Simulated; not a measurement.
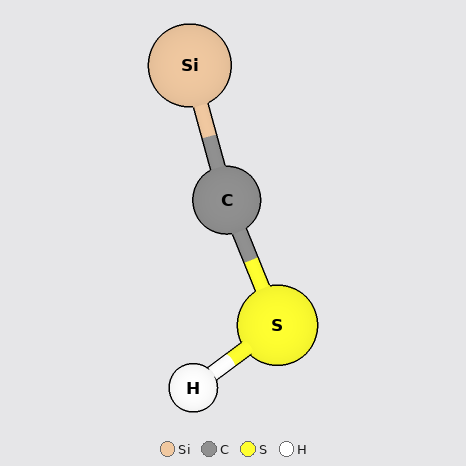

Charge 0, doublet. The geometry was computed by an optimisation with PBE0-D4/def2-TZVP. No frequency run is at hand to confirm it as a minimum. Properties computed with UKS PBE0-D4/def2-TZVPP.

What does the calculation give?

The species is CHSSi.
- HOMO energy (Kohn–Sham orbital): −6.32 eV
- ⟨S²⟩ of the determinant: 0.755

Timing: a run of the PBE0-D4/def2-TZVPP calculation behind this (4 atoms in its input) needed 5.5 s of wall time on 2 threads of Intel Xeon Platinum 8175M. The host was shared with other jobs. The program was a development build.
